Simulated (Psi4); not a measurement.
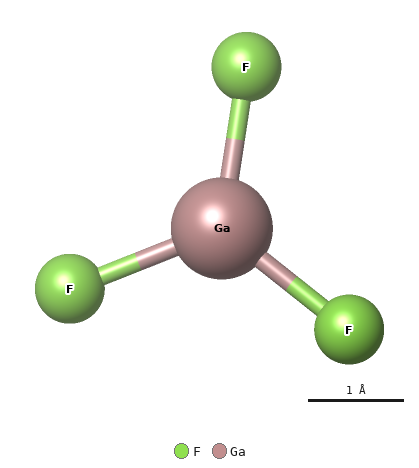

*The structure (ball-and-stick view, seen on its broad side). Sticks mark near contacts.*

Run report: GaF3, single-point calculation

The run: single-point calculation of GaF3. Method and program: MP2/def2-QZVPP, RHF (Psi4 1.11).

The geometry was optimised with PBE0/def2-TZVP.

## Input file (job.py)
```python
import psi4

psi4.set_memory('3300 MB')
psi4.set_num_threads(2)
psi4.set_output_file('run.log', False)

molecule = psi4.geometry("""
0 1
F
Ga 1 1.724204
F 2 1.723992 1 119.98175
F 2 1.723934 3 119.96898 1 -179.96242
symmetry c1
""")

psi4.set_options({
    'basis': 'def2-QZVPP',
    'scf_type': 'df',
    'num_frozen_docc': 12,
})

energy_value = psi4.energy('mp2')
print('E =', round(energy_value, 9))
```

Hardware: 2 threads of Intel Xeon @ 2.50GHz (Skylake/Cascade Lake), 189 GiB of memory available, shared host.

Launched with:
```bash
python job.py
```

## Log
```
h
    h
    h

    -----------------------------------------------------------------------

   => Loading Basis Set <=

    Name: DEF2-QZVPP
    Role: ORBITAL
    Keyword: BASIS

         ---------------------------------------------------------
                                   SCF
                              RHF Reference
                        2 Threads,   3147 MiB Core
         ---------------------------------------------------------

  ==> Geometry <==

    Molecular point group: c1
    Full point group: C1

    Geometry (in Angstrom), charge = 0, multiplicity = 1:

       Center              X                  Y                   Z               Mass
    ------------   -----------------  -----------------  -----------------  -----------------
         F           -0.000147788530     0.000160932801    -1.724289492157    18.998403162730
         GA          -0.000147788530     0.000160932801    -0.000085492157    68.925573500000
         F           -0.000147788530    -1.493134424575     0.861434903251    18.998403162730
         F            0.000831748921     1.492389632936     0.863164751604    18.998403162730

  Running in c1 symmetry.

  Rotational constants: A =      0.19913  B =      0.19891  C =      0.09951 [cm^-1]
  Rotational constants: A =   5969.69268  B =   5963.11444  C =   2983.20099 [MHz]
  Nuclear repulsion =  299.970906634728806

  Charge       = 0
  Multiplicity = 1
  Electrons    = 58
  Nalpha       = 29
  Nbeta        = 29

  ==> Algorithm <==

  SCF Algorithm Type is DF.
  DIIS enabled.
  MOM disabled.
  Fractional occupation disabled.
  Guess Type is SAD.
  Energy threshold   = 1.00e-08
  Density threshold  = 1.00e-08
  Integral threshold = 1.00e-12

  ==> Primary Basis <==

  Basis Set: DEF2-QZVPP
    Blend: DEF2-QZVPP
    Number of shells: 78
    Number of basis functions: 260
    Number of Cartesian functions: 327
    Spherical Harmonics?: true
    Max angular momentum: 4

   => Loading Basis Set <=

    Name: (DEF2-QZVPP AUX)
    Role: JKFIT
    Keyword: DF_BASIS_SCF

  ==> Integral Setup <==

  DFHelper Memory: AOs need 0.243 GiB; user supplied 2.305 GiB.
  SCF_SUBTYPE=INCORE selected. In-core MEM_DF algorithm will be used.
  Using in-core AOs.

  ==> MemDFJK: Density-Fitted J/K Matrices <==

    J tasked:                   Yes
    K tasked:                   Yes
    wK tasked:                   No
    Memory [MiB]:              2360
    Algorithm:                 Core
    Schwarz Cutoff:           1E-12
    Mask sparsity (%):      10.6509
    Fitting Condition:        1E-10

   => Auxiliary Basis Set <=

  Basis Set: (DEF2-QZVPP AUX)
    Blend: DEF2-UNIVERSAL-JKFIT
    Number of shells: 135
    Number of basis functions: 497
    Number of Cartesian functions: 650
    Spherical Harmonics?: true
    Max angular momentum: 5

  Minimum eigenvalue in the overlap matrix is 5.7249299706E-04.
  Reciprocal condition number of the overlap matrix is 1.0151918332E-04.
    Using symmetric orthogonalization.

  ==> Pre-Iterations <==

  SCF Guess: Superposition of Atomic Densities via on-the-fly atomic UHF (no occupation information).

   -------------------------
    Irrep   Nso     Nmo
   -------------------------
     A        260     260
   -------------------------
    Total     260     260
   -------------------------

  ==> Iterations <==

                           Total Energy        Delta E     RMS |[F,P]|

   @DF-RHF iter SAD: -2216.98507544830136   -2.21699e+03   0.00000e+00
   @DF-RHF iter   1: -2220.46662737287215   -3.48155e+00   1.25575e-02 ADIIS/DIIS
   @DF-RHF iter   2: -2220.50994882363739   -4.33215e-02   1.33546e-02 ADIIS/DIIS
   @DF-RHF iter   3: -2221.88063622487425   -1.37069e+00   4.20371e-04 ADIIS/DIIS
   @DF-RHF iter   4: -2221.88503474229265   -4.39852e-03   1.35733e-04 ADIIS/DIIS
   @DF-RHF iter   5: -2221.88551553579100   -4.80793e-04   4.89509e-05 DIIS
   @DF-RHF iter   6: -2221.88563005214974   -1.14516e-04   1.27738e-05 DIIS
   @DF-RHF iter   7: -2221.88564240896312   -1.23568e-05   2.78104e-06 DIIS
   @DF-RHF iter   8: -2221.88564274959936   -3.40636e-07   2.73144e-07 DIIS
   @DF-RHF iter   9: -2221.88564275419367   -4.59431e-09   6.80627e-08 DIIS
   @DF-RHF iter  10: -2221.88564275450153   -3.07864e-10   1.61021e-08 DIIS
   @DF-RHF iter  11: -2221.88564275451654   -1.50067e-11   5.42696e-09 DIIS
  Energy and wave function converged.

  ==> Post-Iterations <==

    Orbital Energies [Eh]
    ---------------------

    Doubly Occupied:

       1A   -378.896067     2A    -48.240431     3A    -42.572480
       4A    -42.566980     5A    -42.566977     6A    -26.284891
       7A    -26.284856     8A    -26.284817     9A     -6.477563
      10A     -4.577924    11A     -4.569761    12A     -4.569755
      13A     -1.575804    14A     -1.568204    15A     -1.568153
      16A     -1.289873    17A     -1.289868    18A     -1.285244
      19A     -1.277129    20A     -1.277115    21A     -0.731588
      22A     -0.678270    23A     -0.678235    24A     -0.661018
      25A     -0.639931    26A     -0.639886    27A     -0.636660
      28A     -0.632315    29A     -0.632296

    Virtual:

      30A      0.027531    31A      0.051043    32A      0.103677
      33A      0.103723    34A      0.180736    35A      0.213273
      36A      0.286533    37A      0.322394    38A      0.322495
      39A      0.326764    40A      0.326982    41A      0.375166
      42A      0.375210    43A      0.482048    44A      0.519510
      45A      0.543401    46A      0.543419    47A      0.564511
      48A      0.568217    49A      0.568245    50A      0.631813
      51A      0.631862    52A      0.726292    53A      0.744049
      54A      0.749578    55A      0.749657    56A      0.783995
      57A      0.784232    58A      0.800954    59A      0.811261
      60A      0.811382    61A      0.862150    62A      0.943731
      63A      0.943788    64A      1.050120    65A      1.155580
      66A      1.187172    67A      1.187461    68A      1.380103
      69A      1.430188    70A      1.430265    71A      1.473504
      72A      1.642782    73A      1.642817    74A      1.740666
      75A      1.757194    76A      1.757400    77A      1.799546
      78A      1.820464    79A      1.820613    80A      1.820953
      81A      1.862323    82A      1.862343    83A      1.975733
      84A      1.975803    85A      1.991238    86A      1.991727
      87A      1.991878    88A      1.994323    89A      2.034372
      90A      2.034417    91A      2.063946    92A      2.064006
      93A      2.078092    94A      2.079282    95A      2.118076
      96A      2.142416    97A      2.142557    98A      2.288996
      99A      2.289437   100A      2.334072   101A      2.379005
     102A      2.490723   103A      2.490810   104A      2.666867
     105A      2.667121   106A      2.743379   107A      2.761977
     108A      2.869680   109A      3.110032   110A      3.110172
     111A      3.211928   112A      3.212638   113A      3.239535
     114A      3.320331   115A      3.320574   116A      4.347519
     117A      4.525517   118A      4.525556   119A      4.537489
     120A      4.537518   121A      4.542368   122A      4.576929
     123A      4.608036   124A      4.608193   125A      4.650691
     126A      4.650856   127A      4.657791   128A      4.670954
     129A      4.671156   130A      4.785865   131A      4.906438
     132A      4.906654   133A      4.918135   134A      4.932075
     135A      5.038723   136A      5.039528   137A      5.081119
     138A      5.219954   139A      5.220598   140A      5.547069
     141A      5.547340   142A      5.554281   143A      5.614479
     144A      5.614630   145A      5.622299   146A      5.684891
     147A      5.823570   148A      5.981285   149A      5.981402
     150A      6.000038   151A      6.040768   152A      6.041233
     153A      6.138988   154A      6.139603   155A      6.448969
     156A      6.533565   157A      6.600159   158A      6.600221
     159A      6.762959   160A      6.763155   161A      6.801278
     162A      6.939001   163A      6.939386   164A      6.970232
     165A      6.972722   166A      6.972950   167A      7.160353
     168A      7.302823   169A      7.524058   170A      7.645533
     171A      7.695988   172A      7.696563   173A      8.352477
     174A      8.353035   175A     11.990444   176A     11.990449
     177A     11.996277   178A     12.003105   179A     12.003140
     180A     12.004289   181A     12.007290   182A     12.007308
     183A     12.008203   184A     12.008228   185A     12.011978
     186A     12.013067   187A     12.013516   188A     12.013554
     189A     12.014358   190A     12.014397   191A     12.021428
     192A     12.032827   193A     12.032881   194A     12.045055
     195A     12.049574   196A     12.049669   197A     12.060083
     198A     12.092789   199A     12.116119   200A     12.116163
     201A     12.121806   202A     15.284279   203A     15.284311
     204A     15.286839   205A     15.300906   206A     15.303764
     207A     15.303823   208A     15.339443   209A     15.339554
     210A     15.354398   211A     15.354524   212A     15.390143
     213A     15.493999   214A     15.536101   215A     15.536282
     216A     15.552611   217A     15.575306   218A     15.575545
     219A     15.591989   220A     15.684485   221A     15.698889
     222A     15.699641   223A     15.960109   224A     16.054844
     225A     16.055079   226A     16.616658   227A     16.617002
     228A     16.617191   229A     16.628693   230A     16.628794
     231A     16.692312   232A     16.882544   233A     16.926893
     234A     16.927008   235A     16.934563   236A     16.934625
     237A     17.009568   238A     17.019559   239A     17.183773
     240A     17.184003   241A     17.799020   242A     22.483342
     243A     22.483389   244A     22.499263   245A     22.499409
     246A     22.501685   247A     22.647022   248A     22.789475
     249A     55.352400   250A     55.526469   251A     55.526566
     252A     56.463047   253A    180.814568   254A    185.301223
     255A    185.303625   256A    186.181524   257A    288.737531
     258A    288.748560   259A    288.748705   260A   1135.666688

    Final Occupation by Irrep:
              A
    DOCC [    29 ]
    NA   [    29 ]
    NB   [    29 ]

  @DF-RHF Final Energy: -2221.88564275451654

   => Energetics <=

    Nuclear Repulsion Energy =            299.9709066347288058
    One-Electron Energy =               -3701.8049119220868306
    Two-Electron Energy =                1179.9483625328416565
    Total Energy =                      -2221.8856427545165388

Computation Completed

Properties will be evaluated at   0.000000,   0.000000,   0.000000 [a0]

Properties computed using the SCF density matrix

 Multipole Moments:

 ------------------------------------------------------------------------------------
     Multipole            Electronic (a.u.)      Nuclear  (a.u.)        Total (a.u.)
 ------------------------------------------------------------------------------------

 L = 1.  Multiply by 2.5417464519 to convert [e a0] to [Debye]
 Dipole X            :         -0.0015193            0.0004613           -0.0010580
 Dipole Y            :          0.0017756           -0.0005023            0.0012733
 Dipole Z            :         -0.0007805            0.0002668           -0.0005137
 Magnitude           :                                                    0.0017333

 ------------------------------------------------------------------------------------

	total time  =          9 seconds =       0.15 minutes

  //>>>>>>>>>>>>>>>>>>>>>>>>>>>>>>>>>>>//
  //               DFMP2               //
  //<<<<<<<<<<<<<<<<<<<<<<<<<<<<<<<<<<<//

   => Loading Basis Set <=

    Name: (DEF2-QZVPP AUX)
    Role: RIFIT
    Keyword: DF_BASIS_MP2

	 --------------------------------------------------------
	                          DF-MP2
	      2nd-Order Density-Fitted Moller-Plesset Theory
	              RMP2 Wavefunction,   2 Threads

	 --------------------------------------------------------

   => Auxiliary Basis Set <=

  Basis Set: (DEF2-QZVPP AUX)
    Blend: DEF2-QZVPP-RI
    Number of shells: 157
    Number of basis functions: 721
    Number of Cartesian functions: 1016
    Spherical Harmonics?: true
    Max angular momentum: 6

	 --------------------------------------------------------
	                 NBF =   260, NAUX =   721
	 --------------------------------------------------------
	   CLASS    FOCC     OCC    AOCC    AVIR     VIR    FVIR
	   PAIRS      12      29      17     231     231       0
	 --------------------------------------------------------

	-----------------------------------------------------------
	 ==================> DF-MP2 Energies <====================
	-----------------------------------------------------------
	 Reference Energy          =   -2221.8856427545165388 [Eh]
	 Singles Energy            =      -0.0000000000000000 [Eh]
	 Same-Spin Energy          =      -0.3757811611578921 [Eh]
	 Opposite-Spin Energy      =      -0.9114021777965009 [Eh]
	 Correlation Energy        =      -1.2871833389543930 [Eh]
	 Total Energy              =   -2223.1728260934710306 [Eh]
	-----------------------------------------------------------
	 ================> DF-SCS-MP2 Energies <==================
	-----------------------------------------------------------
	 SCS Same-Spin Scale       =       0.3333333333333333 [-]
	 SCS Opposite-Spin Scale   =       1.2000000000000000 [-]
	 SCS Same-Spin Energy      =      -0.1252603870526307 [Eh]
	 SCS Opposite-Spin Energy  =      -1.0936826133558011 [Eh]
	 SCS Correlation Energy    =      -1.2189430004084318 [Eh]
	 SCS Total Energy          =   -2223.1045857549247557 [Eh]
	-----------------------------------------------------------

	total time  =          3 seconds =       0.05 minutes
```

## Standard output
```
E = -2223.172826093
```

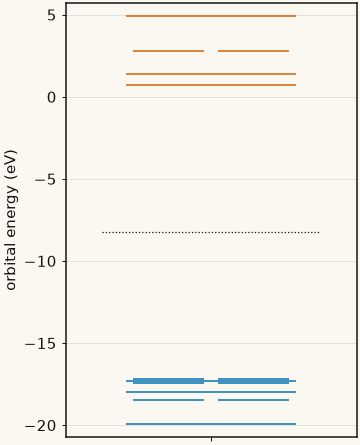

*Orbital energies near the frontier (SCF reference); the dotted line parts filled from empty levels, and levels within 0.02 eV of each other stand side by side.*

Highest filled −17.21 eV, lowest empty 0.75 eV, 17.96 eV apart.

## Key numbers

- outcome: converged
- total energy: −2223.172826 hartree
- SCF energy: −2221.885643 hartree
- MP2 energy: −2223.172826 hartree
- correlation energy: −1.287183 hartree
- basis functions: 260
- HOMO of the SCF reference: −17.21 eV
- LUMO of the SCF reference: 0.75 eV
- wall time: 16 s (CPU time 24 s)
- peak memory: 0.74 GiB
